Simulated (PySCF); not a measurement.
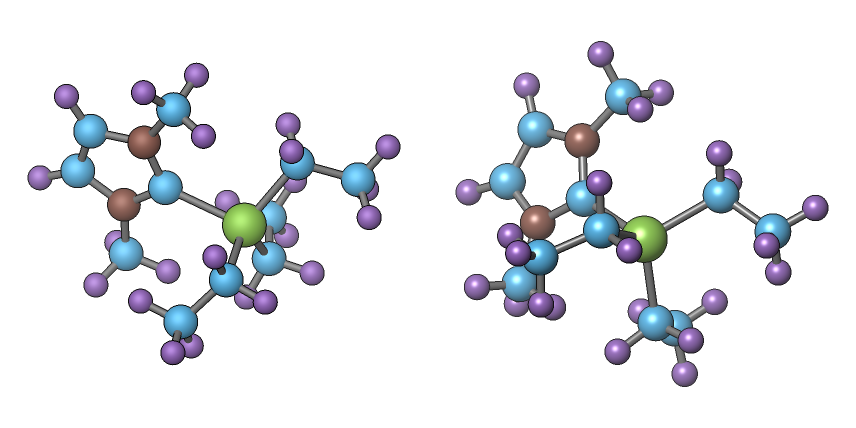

Two views of one molecule. Colours: gallium green, carbon blue, nitrogen brown, hydrogen purple.

The computed structure is the end point of a PBE0-D3(BJ)/def2-SVP optimisation. No frequency run is at hand to confirm it as a minimum.

Identify the structure.

Formula C₁₁H₂₃GaN₂. The point group is C1.

Run time: the PBE0-D3(BJ)/def2-SVP geometry optimisation behind this needed 16 min (wall time) on 2 threads of Intel Xeon 6975P-C. Shared host.
